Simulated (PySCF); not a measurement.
# C4H7F: NMR shifts at several levels of theory, part 2 of 2

PySCF 2.14.0. Atoms count from 0.

### 9 NMR shieldings: wB97X-D/pcSseg-2

What the job is given:

```
{"job": {"kind": "nmr", "xc": "wB97X-D", "basis": "pcSseg-2", "pop": false}, "charge": 0, "multiplicity": 1}
C     -1.581173    -0.334355     0.128377
C     -0.409202     0.630915    -0.028551
C      0.890044     0.052814     0.434592
C      1.924734    -0.240524    -0.347674
F      1.917332    -0.022542    -1.664859
H     -2.522917     0.128180    -0.204415
H     -1.422002    -1.247015    -0.465785
H     -1.712003    -0.640941     1.178355
H     -0.312856     0.939748    -1.080453
H     -0.617241     1.548954     0.548787
H      1.011716    -0.175346     1.498400
H      2.867988    -0.672951    -0.002157
```

Method: GIAO wB97X-D/pcSseg-2 NMR shielding, non-relativistic, gas phase.

The program printed:

```text
coarse grid: 9776 points
cycle   1  E = -256.4294665865  dE =  5.357e-01  |g| = 4.935e-01  |ddm| = 2.206e+00
cycle   2  E = -256.4328631011  dE = -3.397e-03  |g| = 5.274e-01  |ddm| = 5.223e-01
cycle   3  E = -256.4741640618  dE = -4.130e-02  |g| = 4.449e-02  |ddm| = 2.636e-01
cycle   4  E = -256.4744947972  dE = -3.307e-04  |g| = 1.694e-02  |ddm| = 3.210e-02
cycle   5  E = -256.4745529695  dE = -5.817e-05  |g| = 7.816e-03  |ddm| = 1.803e-02
cycle   6  E = -256.4745664039  dE = -1.343e-05  |g| = 1.350e-03  |ddm| = 6.204e-03
cycle   7  E = -256.4745670237  dE = -6.198e-07  |g| = 6.012e-04  |ddm| = 1.830e-03
final grid: 94040 points
cycle   8  E = -256.4778664078  dE = -2.248e-04  |g| = 8.489e-03  |ddm| = 4.966e-02
cycle   9  E = -256.4778659047  dE =  5.031e-07  |g| = 9.259e-03  |ddm| = 9.397e-03
cycle  10  E = -256.4778788222  dE = -1.292e-05  |g| = 7.612e-04  |ddm| = 4.316e-03
cycle  11  E = -256.4778789015  dE = -7.926e-08  |g| = 4.170e-04  |ddm| = 8.101e-04
cycle  12  E = -256.4778789419  dE = -4.034e-08  |g| = 3.881e-05  |ddm| = 3.220e-04
cycle  13  E = -256.4778789424  dE = -5.460e-10  |g| = 1.821e-05  |ddm| = 8.770e-05
converged SCF energy = -256.4778789424

GIAO shielding tensors (ppm)
atom      isotropic    diamagn.    paramagn.     s11        s22        s33       span
  0 C      167.334     240.268     -72.934    155.277    162.601    184.124     28.848
  1 C      164.283     239.253     -74.969    147.981    167.437    177.432     29.452
  2 C       60.161     257.098    -196.938    -58.499     91.593    147.387    205.886
  3 C       23.642     248.118    -224.475    -76.242     69.933     77.236    153.478
  4 F      312.514     470.015    -157.501    220.110    282.524    434.907    214.796
  5 H       30.201      28.543       1.658     26.052     27.589     36.961     10.910
  6 H       30.522      29.588       0.935     26.553     28.937     36.078      9.525
  7 H       30.435      29.548       0.887     26.661     28.525     36.118      9.457
  8 H       28.638      30.483      -1.845     24.288     28.402     33.225      8.937
  9 H       29.734      29.573       0.161     24.956     28.148     36.098     11.141
 10 H       26.418      31.808      -5.390     24.572     25.683     28.998      4.425
 11 H       24.706      28.844      -4.138     21.884     24.782     27.450      5.567
```

Run time: 29 s. Hardware: 1 thread of Arm Neoverse V2, shared host; peak memory 1.1 GiB.

This run: δ C3 160.8, C2 124.3, C1 20.1, C0 17.1, H11 6.65, H10 4.94 ppm.

### 10 Shielding tensors: LC-wPBE/pcSseg-2

The job, as its differences from that of step 9:

```diff
@@ -1,2 +1,2 @@
-{"job": {"kind": "nmr", "xc": "wB97X-D", "basis": "pcSseg-2", "pop": false}, "charge": 0, "multiplicity": 1}
+{"job": {"kind": "nmr", "xc": "LC-wPBE", "basis": "pcSseg-2", "pop": false}, "charge": 0, "multiplicity": 1}
 C     -1.581173    -0.334355     0.128377
```

Method: GIAO LC-wPBE/pcSseg-2 NMR shielding, non-relativistic, gas phase.

The program printed:

```text
coarse grid: 9776 points
cycle   1  E = -256.3544535467  dE =  6.162e-01  |g| = 4.964e-01  |ddm| = 2.180e+00
cycle   2  E = -256.3666491785  dE = -1.220e-02  |g| = 5.000e-01  |ddm| = 4.922e-01
cycle   3  E = -256.4014436903  dE = -3.479e-02  |g| = 4.902e-02  |ddm| = 2.430e-01
cycle   4  E = -256.4018837869  dE = -4.401e-04  |g| = 1.842e-02  |ddm| = 4.009e-02
cycle   5  E = -256.4019549730  dE = -7.119e-05  |g| = 8.629e-03  |ddm| = 2.012e-02
cycle   6  E = -256.4019711367  dE = -1.616e-05  |g| = 1.022e-03  |ddm| = 6.628e-03
cycle   7  E = -256.4019717661  dE = -6.294e-07  |g| = 6.085e-04  |ddm| = 2.192e-03
final grid: 94040 points
cycle   8  E = -256.4041427942  dE = -1.291e-04  |g| = 7.902e-03  |ddm| = 4.158e-02
cycle   9  E = -256.4041431366  dE = -3.424e-07  |g| = 8.552e-03  |ddm| = 6.797e-03
cycle  10  E = -256.4041530680  dE = -9.931e-06  |g| = 5.747e-04  |ddm| = 3.520e-03
cycle  11  E = -256.4041531334  dE = -6.538e-08  |g| = 2.700e-04  |ddm| = 6.652e-04
cycle  12  E = -256.4041531504  dE = -1.701e-08  |g| = 3.692e-05  |ddm| = 1.838e-04
cycle  13  E = -256.4041531509  dE = -5.108e-10  |g| = 1.504e-05  |ddm| = 6.471e-05
converged SCF energy = -256.4041531509

GIAO shielding tensors (ppm)
atom      isotropic    diamagn.    paramagn.     s11        s22        s33       span
  0 C      172.400     238.669     -66.269    161.108    168.038    188.054     26.946
  1 C      169.747     237.315     -67.568    153.996    172.915    182.332     28.336
  2 C       61.096     256.224    -195.128    -62.499     93.196    152.590    215.089
  3 C       22.787     247.239    -224.452    -82.933     72.016     79.279    162.212
  4 F      320.297     469.874    -149.578    231.052    287.789    442.049    210.996
  5 H       30.198      28.694       1.504     25.888     27.482     37.223     11.336
  6 H       30.485      29.407       1.078     26.306     28.831     36.318     10.012
  7 H       30.412      29.456       0.955     26.431     28.412     36.392      9.961
  8 H       28.615      30.277      -1.662     24.132     28.234     33.478      9.345
  9 H       29.761      29.550       0.211     24.907     27.986     36.391     11.484
 10 H       26.294      31.646      -5.351     24.448     25.582     28.853      4.405
 11 H       24.621      28.989      -4.369     21.736     24.613     27.512      5.776
```

Run time: 40 s. Hardware: 1 thread of Arm Neoverse V2, shared host; peak memory 1.1 GiB.

In short: δ C3 165.5, C2 127.2, C1 18.5, C0 15.9, H11 6.70, H10 5.02 ppm.

### 11 NMR shieldings: PBE0/STO-3G

The job, as its differences from that of step 10:

```diff
@@ -1,2 +1,2 @@
-{"job": {"kind": "nmr", "xc": "LC-wPBE", "basis": "pcSseg-2", "pop": false}, "charge": 0, "multiplicity": 1}
+{"job": {"kind": "nmr", "xc": "PBE0", "basis": "STO-3G", "pop": true}, "charge": 0, "multiplicity": 1}
 C     -1.581173    -0.334355     0.128377
```

Level: GIAO PBE0/STO-3G NMR shielding, non-relativistic, gas phase.

The program printed:

```text
coarse grid: 9776 points
cycle   1  E = -252.8418525179  dE =  4.783e-01  |g| = 3.614e-01  |ddm| = 4.230e+00
cycle   2  E = -252.8381956258  dE =  3.657e-03  |g| = 4.104e-01  |ddm| = 9.934e-01
cycle   3  E = -252.8883958334  dE = -5.020e-02  |g| = 3.368e-02  |ddm| = 5.009e-01
cycle   4  E = -252.8886377688  dE = -2.419e-04  |g| = 2.306e-02  |ddm| = 7.952e-02
cycle   5  E = -252.8888086669  dE = -1.709e-04  |g| = 4.126e-03  |ddm| = 3.505e-02
cycle   6  E = -252.8888143109  dE = -5.644e-06  |g| = 7.152e-04  |ddm| = 6.641e-03
final grid: 94040 points
cycle   7  E = -252.8626825784  dE = -5.660e-06  |g| = 2.904e-03  |ddm| = 1.082e-02
cycle   8  E = -252.8626833949  dE = -8.165e-07  |g| = 2.455e-03  |ddm| = 7.019e-03
cycle   9  E = -252.8626852935  dE = -1.899e-06  |g| = 2.149e-04  |ddm| = 3.324e-03
cycle  10  E = -252.8626853102  dE = -1.664e-08  |g| = 6.866e-05  |ddm| = 4.078e-04
cycle  11  E = -252.8626853115  dE = -1.357e-09  |g| = 1.977e-05  |ddm| = 1.045e-04
cycle  12  E = -252.8626853116  dE = -1.117e-10  |g| = 6.648e-06  |ddm| = 3.268e-05
converged SCF energy = -252.8626853116

GIAO shielding tensors (ppm)
atom      isotropic    diamagn.    paramagn.     s11        s22        s33       span
  0 C      214.890     243.676     -28.786    208.217    208.659    227.795     19.578
  1 C      209.830     244.040     -34.209    195.865    214.174    219.451     23.587
  2 C      138.415     253.516    -115.101     54.452    151.096    209.696    155.244
  3 C      113.082     255.732    -142.650     43.248    133.755    162.243    118.995
  4 F      328.007     453.810    -125.803    224.830    244.407    514.785    289.955
  5 H       31.693      29.314       2.378     26.769     28.330     39.979     13.209
  6 H       31.979      30.687       1.292     26.981     29.823     39.132     12.151
  7 H       31.856      30.280       1.576     26.880     29.322     39.366     12.486
  8 H       30.770      31.778      -1.008     25.265     29.838     37.207     11.942
  9 H       31.399      30.500       0.900     26.168     28.502     39.528     13.360
 10 H       28.090      32.019      -3.928     25.295     28.997     29.978      4.684
 11 H       26.936      29.146      -2.210     24.968     25.660     30.178      5.210
```

It took 1.9 s on 1 thread of Arm Neoverse V2, shared host; peak memory 0.32 GiB.

This run: δ C3 121.6, C2 96.3, C1 24.9, C0 19.8, H11 5.67, H10 4.51 ppm.

### 12 Shielding tensors: PBE0/6-31G

The job, as its differences from that of step 11:

```diff
@@ -1,2 +1,2 @@
-{"job": {"kind": "nmr", "xc": "PBE0", "basis": "STO-3G", "pop": true}, "charge": 0, "multiplicity": 1}
+{"job": {"kind": "nmr", "xc": "PBE0", "basis": "6-31G", "pop": true}, "charge": 0, "multiplicity": 1}
 C     -1.581173    -0.334355     0.128377
```

Level: GIAO PBE0/6-31G NMR shielding, non-relativistic, gas phase.

The program printed:

```text
coarse grid: 9776 points
cycle   1  E = -256.0781205475  dE =  4.805e-01  |g| = 4.904e-01  |ddm| = 2.976e+00
cycle   2  E = -256.0399506099  dE =  3.817e-02  |g| = 6.649e-01  |ddm| = 1.039e+00
cycle   3  E = -256.1302063650  dE = -9.026e-02  |g| = 5.834e-02  |ddm| = 5.920e-01
cycle   4  E = -256.1309896143  dE = -7.832e-04  |g| = 2.645e-02  |ddm| = 8.199e-02
cycle   5  E = -256.1311471706  dE = -1.576e-04  |g| = 1.014e-02  |ddm| = 3.053e-02
cycle   6  E = -256.1311711287  dE = -2.396e-05  |g| = 1.256e-03  |ddm| = 1.125e-02
cycle   7  E = -256.1311714571  dE = -3.284e-07  |g| = 4.853e-04  |ddm| = 1.670e-03
final grid: 94040 points
cycle   8  E = -256.1019763169  dE = -1.211e-05  |g| = 7.163e-03  |ddm| = 1.627e-02
cycle   9  E = -256.1019698439  dE =  6.473e-06  |g| = 9.279e-03  |ddm| = 1.538e-02
cycle  10  E = -256.1019887924  dE = -1.895e-05  |g| = 1.313e-03  |ddm| = 9.221e-03
cycle  11  E = -256.1019891739  dE = -3.815e-07  |g| = 1.785e-04  |ddm| = 1.369e-03
cycle  12  E = -256.1019891813  dE = -7.426e-09  |g| = 6.452e-05  |ddm| = 2.041e-04
cycle  13  E = -256.1019891822  dE = -9.000e-10  |g| = 1.850e-05  |ddm| = 6.598e-05
converged SCF energy = -256.1019891822

GIAO shielding tensors (ppm)
atom      isotropic    diamagn.    paramagn.     s11        s22        s33       span
  0 C      183.055     245.383     -62.329    172.669    178.087    198.408     25.739
  1 C      180.738     243.890     -63.151    164.235    184.979    193.002     28.766
  2 C       86.135     255.368    -169.233    -15.742    109.345    164.804    180.546
  3 C       54.146     249.396    -195.251    -32.821     92.786    102.472    135.293
  4 F      306.906     475.290    -168.384    205.413    280.478    434.826    229.413
  5 H       31.356      29.308       2.048     27.095     28.686     38.288     11.193
  6 H       31.481      29.286       2.195     27.267     30.073     37.104      9.837
  7 H       31.493      29.472       2.021     27.416     29.682     37.381      9.965
  8 H       29.774      30.424      -0.650     24.814     29.787     34.721      9.907
  9 H       30.828      29.725       1.104     25.957     29.125     37.403     11.445
 10 H       27.494      30.072      -2.578     25.920     26.865     29.697      3.778
 11 H       25.818      27.726      -1.908     23.210     26.060     28.183      4.973
```

Run time: 3.3 s. Hardware: 1 thread of Arm Neoverse V2, shared host; peak memory 0.4 GiB.

This run: δ C3 145.4, C2 113.4, C1 18.8, C0 16.5, H11 6.79, H10 5.12 ppm.

### 13 Run by run: NMR shifts

Shifts (ppm) of some atoms, chosen among heavy atoms and hydrogens apart, means over like atoms, with basis size and wall time:

| run | C3 | C2 | C1 | C0 | H11 | H8 | F4 | functions | time |
| --- | --- | --- | --- | --- | --- | --- | --- | --- | --- |
| PBE0/pcSseg-2 | 159.7 | 123.3 | 20.5 | 17.0 | 6.68 | 2.22 | -130.2 | 278 | 26 s |
| mPW1PW91/pcSseg-2 | 159.8 | 123.4 | 20.7 | 17.1 | 6.66 | 2.22 | -129.5 | 278 | 25 s |
| WP04/pcSseg-2 | 160.0 | 123.7 | 23.5 | 18.4 | 6.47 | 2.17 | -130.6 | 278 | 25 s |
| B97-2/pcSseg-2 | 156.8 | 120.6 | 21.2 | 17.4 | 6.66 | 2.22 | -129.4 | 278 | 25 s |
| BHandHLYP/pcSseg-2 | 159.4 | 125.0 | 20.0 | 17.5 | 6.61 | 2.18 | -126.1 | 278 | 23 s |
| CAM-B3LYP/pcSseg-2 | 162.7 | 126.5 | 20.1 | 17.0 | 6.72 | 2.21 | -128.8 | 278 | 31 s |
| wB97X-D/pcSseg-2 | 160.8 | 124.3 | 20.1 | 17.1 | 6.65 | 2.17 | -126.1 | 278 | 29 s |
| LC-wPBE/pcSseg-2 | 165.5 | 127.2 | 18.5 | 15.9 | 6.70 | 2.13 | -116.7 | 278 | 40 s |
| PBE0/STO-3G | 121.6 | 96.3 | 24.9 | 19.8 | 5.67 | 1.52 | -23.6 | 32 | 1.9 s |
| PBE0/6-31G | 145.4 | 113.4 | 18.8 | 16.5 | 6.79 | 2.31 | -129.5 | 59 | 3.3 s |

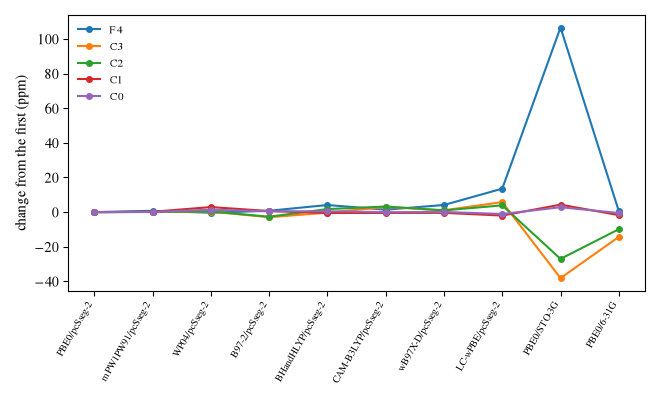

How five of the tabulated atoms move from run to run.

### 14 Summary of results

The summary covers parts 1 to 2.

```
                                                              quantity                                             value
                                                           point group                                                C1
                                  rotational constants (main isotopes)                             11.53, 2.74, 2.49 GHz
                                ¹³C shifts against TMS (PBE0/pcSseg-2)                      159.7, 123.3, 20.5, 17.0 ppm
¹H shifts against TMS (PBE0/pcSseg-2, means over atoms taken as alike)                        6.68, 4.95, 2.22, 0.96 ppm
                              ¹⁹F shifts against CFCl3 (PBE0/pcSseg-2)                                        -130.2 ppm
                                              range of the shift of F4                               -130.6 to -23.6 ppm
                                         property runs in this session  10, of which 0 failed and 1 gave unsound results
```

Single values in the summary come from the first run of each kind that ended normally (PBE0/pcSseg-2), which need not be the best level. Relaxing lowered the energy by 0.143 eV in 7 steps; the close pair that moved most is C3–H11, from 1.061 to 1.094 Å. At PBE0/pcSseg-2: The largest span, 222 ppm, is at F4, where the paramagnetic term is -165 ppm. Across the 10 runs the shift of F4 moves most, between -130.6 (WP04/pcSseg-2) and -23.6 ppm (PBE0/STO-3G). A minimal basis is unusable for shieldings, so that end is no result. Most of that comes from the computed reference, not from the atom's own shielding.
